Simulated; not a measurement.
# YSc3: candidate structures

2 trial structures of YSc3 are relaxed, then compared.

Program: an electronic-structure code. Level of theory: DFT PBE, scalar-relativistic, plane waves, PAW. These are calculated values, not measurements.

## Step 1: The system as given

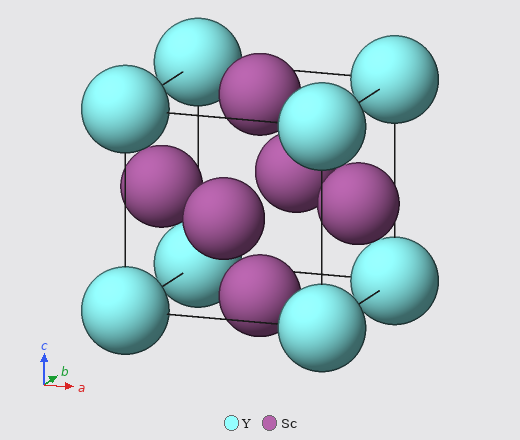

The starting structure, seen slightly off an axis (yttrium light teal, scandium pink). Atoms on the faces are drawn again on the opposite ones.

Coordinates:

```xyz
4
Lattice="4.3401 0.0000 0.0000 0.0000 4.3401 0.0000 0.0000 0.0000 4.2955" Properties=species:S:1:pos:R:3 pbc="T T T"
Y     0.0000    0.0000    0.0000
Sc    0.0000    2.1701    2.1478
Sc    2.1701    0.0000    2.1478
Sc    2.1701    2.1701    0.0000
```

This is candidate A: Cu3Pd type (P4/mmm, No. 123).

## Step 2: A first look at the start (candidate A)

The input, input.yaml:

```yaml
crystal:
  lattice:
    - [4.3401207863, 0.0, 0.0]
    - [0.0, 4.3401207863, 0.0]
    - [0.0, 0.0, 4.2955104022]
  atoms:
    - { symbol: "Y", position: [0.0, 0.0, 0.0] }
    - { symbol: Sc, position: [0.0, 0.5, 0.5] }
    - { symbol: Sc, position: [0.5, 0.0, 0.5] }
    - { symbol: Sc, position: [0.5, 0.5, 0.0] }
basis:
  ecutwfc: 420
kpoints:
  mp_grid: { grid: [4, 4, 4] }
hamiltonian:
  xc: pbe
scf:
  occupations: { method: gaussian, width: 0.1 }
  lower_state_search: "off"
output:
  forces: true
  stress: true
  eigenvalues: true
```

Started as:

```sh
$ dft run input.yaml --threads 1 --pin off --max-ram 2560MiB --backend cpu --events-out ev --progress --plain --runs-dir out
```

Standard output, cut to the lines that bear on the results:

```text
Warning: RAYON_NUM_THREADS=1 ignored (pool sized by the plan → 1); use --threads N
[...]
Pseudopotentials: kind: paw
Pseudopotential: Y, paw, valence charge 11, recommended cutoff 420 eV (normal), Y.paw
Pseudopotential: Sc, paw, valence charge 11, recommended cutoff 420 eV (normal), Sc.paw
Functional definition: PBE
[...]
Crystal: 4 atoms, lattice volume = 80.913 Å³
Basis set: ecut = 420 eV, 1567 PW (Γ), exchange–correlation on 60×60×60 points (8 copies of the dense FFT grid, shifted against one another)
Bands: 27, of which v1, the nominal top of the filled ones, is band 22 counted from 1 (21 counted from 0)
Symmetry: 16 space group operations
Space group: P4/mmm (ITA 123), of the structure as read, at distance tolerance 4.3e-5 Å
[...]
SCF converged after 7 iterations
Free energy (F): -10254.563688 eV
[...]
E sigma→0 (E₀):  -10254.548605 eV
Entropy (-TS):   -0.030167 eV (-7.542 meV/atom)
Fermi energy:    12.935789 eV
[...]
--- Forces (eV/Å), atoms counted from 1 ---
  atom   1  Y     -0.00000000    -0.00000000     0.00000000
  atom   2  Sc     0.00000000    -0.00000000     0.00000000
  atom   3  Sc    -0.00000000     0.00000000     0.00000000
  atom   4  Sc    -0.00000000    -0.00000000     0.00000000
[...]
--- Stress (GPa, compression-positive) ---
       19.711217       0.000000       0.000000
        0.000000      19.711217       0.000000
        0.000000       0.000000      19.753668
  P = ⅓ Tr σ = 19.7254 GPa (197.254 kbar)
--- Band table (eV; the first three rows and the last of 18) ---
[...]
```

Wall time 2.1 s (1 thread of Arm Neoverse V2, shared host); peak memory 0.34 GiB.

From the probe: pressure 19.7 GPa, largest force 0.00 eV/Å, gap on this mesh none (metal). With stress or forces this large, a rough relaxation on a coarse mesh goes ahead of the careful one.

## Step 3: Rough relaxation on the coarse mesh (candidate A)

Edit input.yaml of step 2 so:

```diff
@@ -23 +23,6 @@
   eigenvalues: true
+relax:
+  adjacent_minimum: "off"
+  f_tol: 0.04
+  max_steps: 70
+  cell: { stress_tol: 0.4 }
```

Started as:

```sh
$ dft run input.yaml --threads 1 --pin off --max-ram 2560MiB --backend cpu --events-out ev --progress --plain --runs-dir out
```

Standard output:

```text
Warning: RAYON_NUM_THREADS=1 ignored (pool sized by the plan → 1); use --threads N
Engine: dft, aarch64-unknown-linux-gnu
Pseudopotentials: kind: paw
Pseudopotential: Y, paw, valence charge 11, recommended cutoff 420 eV (normal), Y.paw
Pseudopotential: Sc, paw, valence charge 11, recommended cutoff 420 eV (normal), Sc.paw
Functional definition: PBE
  parameter kappa = 0.804
  parameter beta = 0.06672455060314922
  exchange = pbe_x(kappa = kappa, mu = beta*pi^2/3)
  correlation = pbe_c(beta = beta)
Crystal: 4 atoms, lattice volume = 80.913 Å³
Basis set: ecut = 420 eV, 1567 PW (Γ), exchange–correlation on 60×60×60 points (8 copies of the dense FFT grid, shifted against one another)
Bands: 27, of which v1, the nominal top of the filled ones, is band 22 counted from 1 (21 counted from 0)
Symmetry: 16 space group operations
Space group: P4/mmm (ITA 123), of the structure as read, at distance tolerance 4.3e-5 Å
k-points: 18 of 64
Non-local potential: Y, projectors of the file, l = 0: 3, l = 1: 2, l = 2: 2, l = 3: 1
Non-local potential: Sc, projectors of the file, l = 0: 3, l = 1: 2, l = 2: 3, l = 3: 1
PAW form: soft (Blöchl's): semilocal exchange-correlation on the pseudo side does not see the compensation charge
PAW one-centre angular grid: Y, 590 points (default); XC on 64 Gauss nodes
PAW one-centre angular grid: Sc, 590 points (default); XC on 64 Gauss nodes
Initial density: superposition of atomic densities (neutral atoms: chi_scale 0, normalization atom), corrected by the library's trained network
Initial wavefunctions: pseudopotential atomic-orbital guess
Functional: x = pbe(κ = 0.804, μ = 0.2195149727645171), c = pbe(β = 0.06672455060314922)
SCF iter   1: F=—  HF=-10254.567689 eV  |F-HF|=—  |Δ(HF+E_count)|=         —  Δρ=5.47e-3  dr2=2.81e-2  ethr=1.77e-3  ⟨swp⟩=4.3  Hψ=1994  notcnv=0
preconditioner: auto → Kerker (q_TF=auto, 2.465 Å⁻¹)  [metal: Δε(μ)=0.045 eV  Ē_g=2.404 eV  σ=0.100 eV  W_gap=0.24  n_scr=18 (ndim 8)  ℏωp=14.3 eV  f_vac=0.000  D(μ)=6.14/eV (n_scr^D=80)]
SCF iter   2: F=—  HF=-10254.564945 eV  |F-HF|=—  |Δ(HF+E_count)|=   2.74e-3  Δρ=3.24e-3  dr2=8.84e-3  ethr=6.38e-5  ⟨swp⟩=1.1  Hψ=631  notcnv=0
SCF iter   3: F=—  HF=-10254.564011 eV  |F-HF|=—  |Δ(HF+E_count)|=   9.34e-4  Δρ=7.57e-4  dr2=6.81e-4  ethr=2.01e-5  ⟨swp⟩=1.7  Hψ=509  notcnv=0
SCF iter   4: F=—  HF=-10254.563911 eV  |F-HF|=—  |Δ(HF+E_count)|=   1.01e-4  Δρ=2.79e-4  dr2=8.57e-5  ethr=1.55e-6  ⟨swp⟩=2.0  Hψ=566  notcnv=0
SCF iter   5: F=—  HF=-10254.563691 eV  |F-HF|=—  |Δ(HF+E_count)|=   2.20e-4  Δρ=1.52e-4  dr2=2.74e-5  ethr=1.95e-7  ⟨swp⟩=2.0  Hψ=655  notcnv=0
SCF iter   6: F=—  HF=-10254.563688 eV  |F-HF|=—  |Δ(HF+E_count)|=   2.44e-6  Δρ=4.36e-5  dr2=1.77e-6  ethr=6.24e-8  ⟨swp⟩=1.9  Hψ=536  notcnv=0
SCF iter   7: F=-10254.563688 eV  HF=-10254.563688 eV  |F-HF|=5.90e-8  |Δ(HF+E_count)|=   8.24e-8  Δρ=9.44e-6  dr2=9.30e-8  ethr=2.27e-10  ⟨swp⟩=3.4  Hψ=1589  notcnv=0
SCF 1 converged in 7 iterations: F = -10254.563688 eV  dr2 = 9.30e-8
relax step   1: F+E_penalty+E_count = -10254.56368818 eV  Δ(F+E_penalty+E_count) = +0.000e0 eV  max|allowed force component| = 9.624e-29 eV/Å  Δτ_max = 0.0000 Å  P = +19.725 GPa  Ω = 80.913 Å³  (7 SCF iters, dr2 threshold 1.00e-7 eV, accepted)
Crystal: 4 atoms, lattice volume = 93.334 Å³
Basis set: ecut = 420 eV, 1831 PW (Γ), exchange–correlation on 60×60×60 points (8 copies of the dense FFT grid, shifted against one another)
Initial density: handed on by an earlier stage of this run
Initial wavefunctions: those handed on with the density
iter 1 solved again at ethr=3.27e-5 eV; its pass at ethr=3.10e-3 eV (dr2=1.44e-2 eV) is discarded
SCF iter   1: F=—  HF=-10255.584370 eV  |F-HF|=—  |Δ(HF+E_count)|=         —  Δρ=3.02e-3  dr2=1.47e-2  ethr=3.27e-5  ⟨swp⟩=1.1  Hψ=2670  notcnv=0
preconditioner: auto → Kerker (q_TF=auto, 2.407 Å⁻¹)  [metal: Δε(μ)=0.022 eV  Ē_g=2.187 eV  σ=0.100 eV  W_gap=0.12  n_scr=26 (ndim 8)  ℏωp=13.3 eV  f_vac=0.000  D(μ)=5.53/eV (n_scr^D=56)]
SCF iter   2: F=—  HF=-10255.583642 eV  |F-HF|=—  |Δ(HF+E_count)|=   7.28e-4  Δρ=1.75e-3  dr2=3.82e-3  ethr=3.27e-5  ⟨swp⟩=1.9  Hψ=547  notcnv=0
SCF iter   3: F=—  HF=-10255.583656 eV  |F-HF|=—  |Δ(HF+E_count)|=   1.41e-5  Δρ=5.00e-4  dr2=4.51e-4  ethr=8.69e-6  ⟨swp⟩=2.0  Hψ=821  notcnv=0
SCF iter   4: F=—  HF=-10255.583610 eV  |F-HF|=—  |Δ(HF+E_count)|=   4.54e-5  Δρ=2.20e-4  dr2=6.53e-5  ethr=1.03e-6  ⟨swp⟩=2.0  Hψ=567  notcnv=0
SCF iter   5: F=—  HF=-10255.583940 eV  |F-HF|=—  |Δ(HF+E_count)|=   3.29e-4  Δρ=1.07e-4  dr2=1.59e-5  ethr=1.48e-7  ⟨swp⟩=2.0  Hψ=581  notcnv=0
SCF iter   6: F=—  HF=-10255.583939 eV  |F-HF|=—  |Δ(HF+E_count)|=   1.10e-6  Δρ=4.40e-5  dr2=2.58e-6  ethr=3.62e-8  ⟨swp⟩=1.8  Hψ=535  notcnv=0
SCF iter   7: F=-10255.583938 eV  HF=-10255.583938 eV  |F-HF|=7.33e-8  |Δ(HF+E_count)|=   2.32e-7  Δρ=1.05e-5  dr2=1.37e-7  ethr=9.09e-10  ⟨swp⟩=2.8  Hψ=1513  notcnv=0
the search or the solves at the SCF's close seem to have found levels that the self-consistency loop had missed (the run counts 1). By its estimate they hold under 1e-12 electrons; where the run keeps them, the occupations were computed again with them
SCF 2 converged in 7 iterations: F = -10255.583938 eV  dr2 = 1.37e-7
relax step   2: F+E_penalty+E_count = -10255.58393825 eV  Δ(F+E_penalty+E_count) = -1.020e0 eV  max|allowed force component| = 3.333e-29 eV/Å  Δτ_max = 0.0000 Å  P = +7.606 GPa  Ω = 93.334 Å³  energy of the carried Pulay correction = -1.853e-3 eV  (7 SCF iters, dr2 threshold 4.00e-7 eV, accepted)
Crystal: 4 atoms, lattice volume = 103.253 Å³
Basis set: ecut = 420 eV, 2007 PW (Γ), exchange–correlation on 60×60×60 points (8 copies of the dense FFT grid, shifted against one another)
iter 1 solved again at ethr=2.12e-5 eV; its pass at ethr=3.10e-3 eV (dr2=9.33e-3 eV) is discarded
SCF iter   1: F=—  HF=-10255.848669 eV  |F-HF|=—  |Δ(HF+E_count)|=         —  Δρ=1.95e-3  dr2=9.47e-3  ethr=2.12e-5  ⟨swp⟩=1.0  Hψ=2778  notcnv=0
preconditioner: auto → Kerker (q_TF=auto, 2.367 Å⁻¹)  [metal: Δε(μ)=0.014 eV  Ē_g=2.046 eV  σ=0.100 eV  W_gap=0.08  n_scr=26 (ndim 8)  ℏωp=12.7 eV  f_vac=0.000  D(μ)=7.02/eV (n_scr^D=80)]
SCF iter   2: F=—  HF=-10255.847841 eV  |F-HF|=—  |Δ(HF+E_count)|=   8.28e-4  Δρ=1.16e-3  dr2=2.28e-3  ethr=2.12e-5  ⟨swp⟩=2.0  Hψ=549  notcnv=0
SCF iter   3: F=—  HF=-10255.847713 eV  |F-HF|=—  |Δ(HF+E_count)|=   1.28e-4  Δρ=3.93e-4  dr2=3.04e-4  ethr=5.18e-6  ⟨swp⟩=2.0  Hψ=577  notcnv=0
SCF iter   4: F=—  HF=-10255.848647 eV  |F-HF|=—  |Δ(HF+E_count)|=   9.34e-4  Δρ=1.89e-4  dr2=6.14e-5  ethr=6.90e-7  ⟨swp⟩=2.0  Hψ=580  notcnv=0
SCF iter   5: F=—  HF=-10255.848642 eV  |F-HF|=—  |Δ(HF+E_count)|=   4.76e-6  Δρ=9.12e-5  dr2=1.40e-5  ethr=1.40e-7  ⟨swp⟩=2.0  Hψ=571  notcnv=0
SCF iter   6: F=—  HF=-10255.848641 eV  |F-HF|=—  |Δ(HF+E_count)|=   1.33e-6  Δρ=3.21e-5  dr2=1.77e-6  ethr=3.18e-8  ⟨swp⟩=1.9  Hψ=530  notcnv=0
SCF iter   7: F=-10255.848641 eV  HF=-10255.848641 eV  |F-HF|=3.95e-8  |Δ(HF+E_count)|=   2.07e-7  Δρ=6.30e-6  dr2=6.40e-8  ethr=9.09e-10  ⟨swp⟩=5.2  Hψ=1774  notcnv=0
SCF 3 converged in 7 iterations: F = -10255.848641 eV  dr2 = 6.40e-8
relax step   3: F+E_penalty+E_count = -10255.84864061 eV  Δ(F+E_penalty+E_count) = -2.647e-1 eV  max|allowed force component| = 2.840e-29 eV/Å  Δτ_max = 0.0000 Å  P = +1.384 GPa  Ω = 103.253 Å³  energy of the carried Pulay correction = -3.061e-3 eV  (7 SCF iters, dr2 threshold 4.00e-7 eV, accepted)
Crystal: 4 atoms, lattice volume = 105.752 Å³
Basis set: ecut = 420 eV, 2087 PW (Γ), exchange–correlation on 60×60×60 points (8 copies of the dense FFT grid, shifted against one another)
iter 1 solved again at ethr=1.31e-6 eV; its pass at ethr=3.10e-3 eV (dr2=5.75e-4 eV) is discarded
SCF iter   1: F=—  HF=-10255.859241 eV  |F-HF|=—  |Δ(HF+E_count)|=         —  Δρ=4.60e-4  dr2=5.97e-4  ethr=1.31e-6  ⟨swp⟩=2.0  Hψ=2865  notcnv=0
preconditioner: auto → Kerker (q_TF=auto, 2.357 Å⁻¹)  [metal: Δε(μ)=0.015 eV  Ē_g=2.020 eV  σ=0.100 eV  W_gap=0.09  n_scr=26 (ndim 8)  ℏωp=12.5 eV  f_vac=0.000  D(μ)=7.49/eV (n_scr^D=80)]
SCF iter   2: F=—  HF=-10255.859180 eV  |F-HF|=—  |Δ(HF+E_count)|=   6.01e-5  Δρ=2.69e-4  dr2=1.28e-4  ethr=1.31e-6  ⟨swp⟩=2.0  Hψ=553  notcnv=0
SCF iter   3: F=—  HF=-10255.860263 eV  |F-HF|=—  |Δ(HF+E_count)|=   1.08e-3  Δρ=9.87e-5  dr2=1.89e-5  ethr=2.90e-7  ⟨swp⟩=2.0  Hψ=554  notcnv=0
SCF iter   4: F=—  HF=-10255.860261 eV  |F-HF|=—  |Δ(HF+E_count)|=   1.81e-6  Δρ=5.04e-5  dr2=4.69e-6  ethr=4.31e-8  ⟨swp⟩=2.0  Hψ=583  notcnv=0
SCF iter   5: F=—  HF=-10255.860261 eV  |F-HF|=—  |Δ(HF+E_count)|=   4.34e-7  Δρ=2.16e-5  dr2=7.78e-7  ethr=1.07e-8  ⟨swp⟩=2.0  Hψ=574  notcnv=0
SCF iter   6: F=-10255.860261 eV  HF=-10255.860261 eV  |F-HF|=2.56e-8  |Δ(HF+E_count)|=   7.29e-8  Δρ=5.71e-6  dr2=5.42e-8  ethr=9.09e-10  ⟨swp⟩=4.2  Hψ=1612  notcnv=0
SCF 4 converged in 6 iterations: F = -10255.860261 eV  dr2 = 5.42e-8
relax step   4: F+E_penalty+E_count = -10255.86026081 eV  Δ(F+E_penalty+E_count) = -1.162e-2 eV  max|allowed force component| = 5.108e-29 eV/Å  Δτ_max = 0.0000 Å  P = +0.155 GPa  Ω = 105.752 Å³  energy of the carried Pulay correction = -3.335e-3 eV  (6 SCF iters, dr2 threshold 4.00e-7 eV, accepted)
Basis set: ecut = 420 eV, 2087 PW (Γ), exchange–correlation on 64×64×64 points (8 copies of the dense FFT grid, shifted against one another)
Initial wavefunctions: pseudopotential atomic-orbital guess (no wavefunctions were taken with the density)
iter 1 solved again at ethr=2.78e-7 eV; its pass at ethr=3.10e-3 eV (dr2=1.23e-4 eV) is discarded
SCF iter   1: F=—  HF=-10255.862988 eV  |F-HF|=—  |Δ(HF+E_count)|=         —  Δρ=1.96e-4  dr2=4.25e-6  ethr=2.78e-7  ⟨swp⟩=2.9  Hψ=3124  notcnv=0
preconditioner: auto → Kerker (q_TF=auto, 2.357 Å⁻¹)  [metal: Δε(μ)=0.012 eV  Ē_g=2.021 eV  σ=0.100 eV  W_gap=0.06  n_scr=26 (ndim 8)  ℏωp=12.5 eV  f_vac=0.000  D(μ)=7.55/eV (n_scr^D=80)]
SCF iter   2: F=—  HF=-10255.862958 eV  |F-HF|=—  |Δ(HF+E_count)|=   3.02e-5  Δρ=1.03e-4  dr2=1.18e-6  ethr=9.67e-9  ⟨swp⟩=1.1  Hψ=493  notcnv=0
SCF iter   3: F=—  HF=-10255.862961 eV  |F-HF|=—  |Δ(HF+E_count)|=   3.37e-6  Δρ=5.86e-6  dr2=6.61e-8  ethr=2.69e-9  ⟨swp⟩=2.7  Hψ=858  notcnv=0
SCF iter   4: F=-10255.862961 eV  HF=-10255.862961 eV  |F-HF|=9.68e-10  |Δ(HF+E_count)|=   8.47e-9  Δρ=1.40e-6  dr2=1.87e-9  ethr=5.82e-12  ⟨swp⟩=3.4  Hψ=1701  notcnv=0
SCF 5 converged in 4 iterations: F = -10255.862961 eV  dr2 = 1.87e-9
relax step   5: F+E_penalty+E_count = -10255.86296142 eV  Δ(F+E_penalty+E_count) = -2.701e-3 eV  max|allowed force component| = 2.347e-29 eV/Å  Δτ_max = 0.0000 Å  P = +0.189 GPa  Ω = 105.752 Å³  stress off target by 2.37e-1 GPa  SCF on the basis re-selected at this cell (its energy is not comparable with the rows above)  (4 SCF iters)
basis re-selected at this cell: Δ(F+E_penalty+E_count) = -2.701e-3 eV, ΔP = +0.034 GPa vs the last step (what re-selecting the basis moved, of the pressure what is left beyond the Pulay correction that the steps carried, after the strain that the cell walked since its last selection, with what the two solves' SCF thresholds leave and, on support functions, any second-order correction that the steps lacked; it is no measure of the basis error at this ecutwfc). The dense FFT grid was sized anew with the basis: this SCF ran on 32×32×32 points, the steps before it on 30×30×30, so part of this shift can come from that change (see relax.cell in the input reference). This SCF's stress stands 2.37e-1 GPa from its target on what of the cell is left free (relax.cell.stress_tol is 4.00e-1 GPa) and its largest allowed force component is 2.35e-29 eV/Å (relax.f_tol is 4.00e-2 eV/Å): within both
SCF converged after 4 iterations
Free energy (F): -10255.862961 eV
Harris-Foulkes:  -10255.862961 eV  (|F-HF|=9.68e-10)
Internal energy: -10255.825216 eV  (E = F + TS)
E sigma→0 (E₀):  -10255.844089 eV
Entropy (-TS):   -0.037746 eV (-9.436 meV/atom)
Fermi energy:    9.479652 eV
--- Per-component energies (eV) ---
  E_band       = -622.406878
  E_kinetic    = 1086.117061
  E_local      = -3151.056817  (includes V_loc(G=0)·N_el)
  E_nonlocal   = 300.422282
  E_hartree    = 1064.320106
  E_xc         = -485.168549
  E_vxc        = -584.981919  (∫ρ·V_xc dr)
  E_paw        = -5691.909482  (= ΣΔE_a)
  E_vpaw       = -401.548712  (= ΣTr[D̂ρ^β])
  E_aug_tail   = 0.000034  (compensation charges beyond the density's cutoff)
  E_ewald      = -3378.549851
  E_smearing   = -0.037746  (= −TS)
  E_closure    = -0.000000  (closes the sum)
  Σ components = -10255.862961   (vs F -10255.862961, Δ=0.00e0)
--- Forces (eV/Å), atoms counted from 1 ---
  atom   1  Y     -0.00000000    -0.00000000     0.00000000
  atom   2  Sc     0.00000000    -0.00000000     0.00000000
  atom   3  Sc     0.00000000     0.00000000     0.00000000
  atom   4  Sc     0.00000000     0.00000000     0.00000000
  max |Σ_I F_I| component: 9.23e-29 eV/Å
--- Stress (GPa, compression-positive) ---
        0.164892       0.000000       0.000000
        0.000000       0.164892       0.000000
        0.000000       0.000000       0.236938
  P = ⅓ Tr σ = 0.1889 GPa (1.889 kbar)
--- Band table (eV; the first three rows and the last of 18) ---
  k-point 0: bands = ["-40.1091", "-40.0663", "-40.0641", "-32.7602", "-18.8230", "-18.8213", "-18.8213", "-18.7053", "-18.7013", "-18.7013", "-18.6050", "-18.6046", "-18.6046", "-12.7987", "-12.7969", "-12.7969", "4.3892", "7.6898", "7.6959", "8.1459", "8.7275", "8.7459", "8.7459", "10.9843", "10.9843", "11.0360", "11.3617"]
  k-point 1: bands = ["-40.1034", "-40.0697", "-40.0662", "-32.7602", "-18.8029", "-18.8029", "-18.7946", "-18.7073", "-18.7072", "-18.7072", "-18.6356", "-18.6165", "-18.6165", "-12.8144", "-12.7995", "-12.7995", "4.9131", "7.5598", "8.0560", "8.4087", "8.9663", "8.9663", "8.9944", "10.6012", "10.6302", "10.6302", "10.8541"]
  k-point 2: bands = ["-40.0944", "-40.0786", "-40.0662", "-32.7602", "-18.7766", "-18.7766", "-18.7435", "-18.7207", "-18.7207", "-18.7093", "-18.6889", "-18.6286", "-18.6286", "-12.8301", "-12.8020", "-12.8020", "6.2165", "6.3272", "8.5590", "8.9471", "9.4965", "9.4965", "9.6934", "9.7435", "9.7671", "9.7671", "10.9974"]
  k-point 17: bands = ["-40.0801", "-40.0801", "-40.0783", "-32.7592", "-18.8670", "-18.8222", "-18.8222", "-18.8183", "-18.6335", "-18.6307", "-18.6307", "-18.5995", "-18.5948", "-12.8110", "-12.8077", "-12.8077", "7.4900", "7.4903", "7.4903", "7.9563", "9.5123", "9.9048", "9.9048", "9.9127", "10.7514", "10.7863", "10.7863"]
--- Relaxed structure (4 steps of the walk, 4 accepted, 1 SCFs on fresh bases) ---
  F+E_penalty+E_count = -10255.86296142 eV   max|allowed force component| = 2.347e-29 eV/Å   (the final SCF, on the basis selected at the relaxed cell)
  cell:  # Å, volume = 105.7519 Å³
    - [4.7418244849511, 0.0, 0.0]
    - [0.0, 4.7418244849511, 0.0]
    - [0.0, 0.0, 4.703239635230628]
  atoms:
    - { symbol: Y, position: [1.86421715318375e-33, 1.774730396331809e-34, 0.0] }
    - { symbol: Sc, position: [-2.3963058427753043e-33, 0.5, 0.5] }
    - { symbol: Sc, position: [0.5, -1.773972033985606e-34, 0.5] }
    - { symbol: Sc, position: [0.5, 0.5, 0.0] }
```

It took 12 s on 1 thread of Arm Neoverse V2, shared host; peak memory 0.37 GiB.

Relaxation path:

```
step  E - E(step 1) (eV/cell)  largest force component (eV/Å)  pressure (GPa)  volume (Å³)
   1                   0.0000                          0.0000           19.73        80.91
   2                  -1.0202                          0.0000            7.61        93.33
   3                  -1.2850                          0.0000            1.38       103.25
   4                  -1.2966                          0.0000            0.16       105.75
   5                  -1.2993                          0.0000            0.19       105.75
```

Step 1 is the start. Step 5 repeats the geometry before it on a plane-wave basis chosen anew for that cell, so its energy need not be comparable with the rows above.

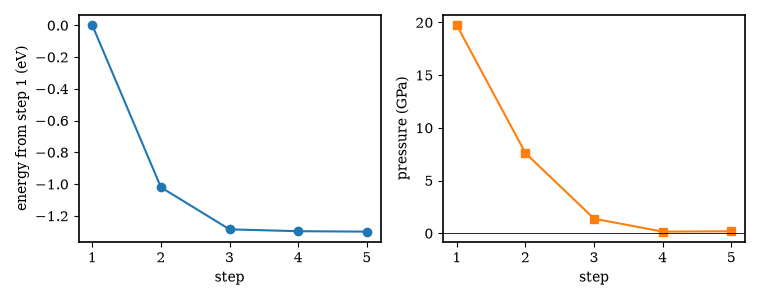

Energy and pressure along the relaxation.

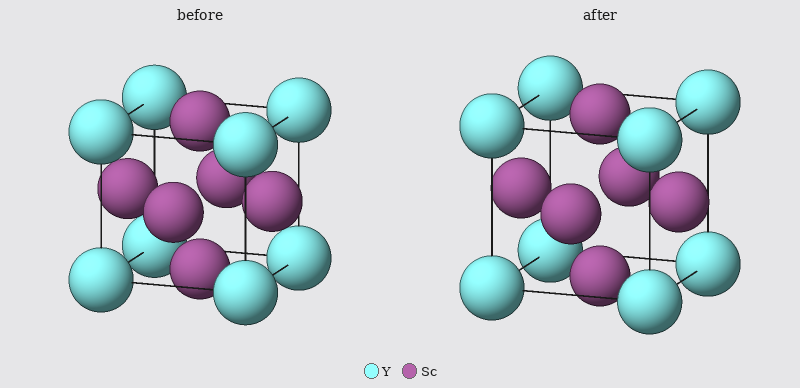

The structure before (left) and after (right) the relaxation, drawn at the same scale.

|  | before | after | change |
| --- | --- | --- | --- |
| a (Å) | 4.340 | 4.742 | +9.3 % |
| b (Å) | 4.340 | 4.742 | +9.3 % |
| c (Å) | 4.296 | 4.703 | +9.5 % |
| volume (Å³/atom) | 20.23 | 26.44 | +30.7 % |
| shortest distance (Å) | 3.053 | 3.339 | +9.4 % |
| space group (0.01 Å) | P4/mmm | P4/mmm | same |

The run keeps the 16 symmetry operations of the start, so it could not have lowered the symmetry.

(Part 1 of 3 ends here.)
